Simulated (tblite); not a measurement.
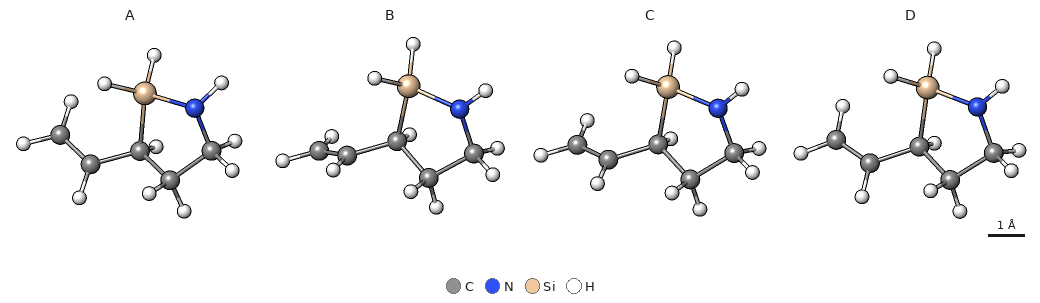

4 geometries from one relaxation of C$_{5}$H$_{11}$NSi, in shuffled order. Style: ball-and-stick. Shown at a tilt.

Computed with GFN2-xTB geometry optimisation, gas phase in tblite 0.8.0. 

**Order the frames from highest to lowest energy.**

A, D, C, B. They are steps 0, 48, 67, 124, at +17.7 kcal/mol, +1.35 kcal/mol, +0.61 kcal/mol relative to the last. The atom that moves furthest after the best rigid fit is an H atom (1.30 Å). Largest moves by element: H 1.30 Å, C 0.57 Å, Si 0.34 Å, N 0.20 Å. Among the contacts that change: N–Si 1.804 → 1.714 Å, H–N 1.063 → 1.006 Å, C–H 1.131 → 1.092 Å, C–Si 1.887 → 1.918 Å. Bond angles that change, for instance: Si–N–H 108.2° → 125.7°, C–N–Si 102.3° → 114.9°, C–N–H 105.2° → 115.0°. Groups turn about C–C by about 50°. The energy falls by 17.7 kcal/mol in 124 geometry steps. Cost: 2.3 s on 1 thread of Intel(R) Xeon(R) Processor @ 2.50GHz, on a shared host.
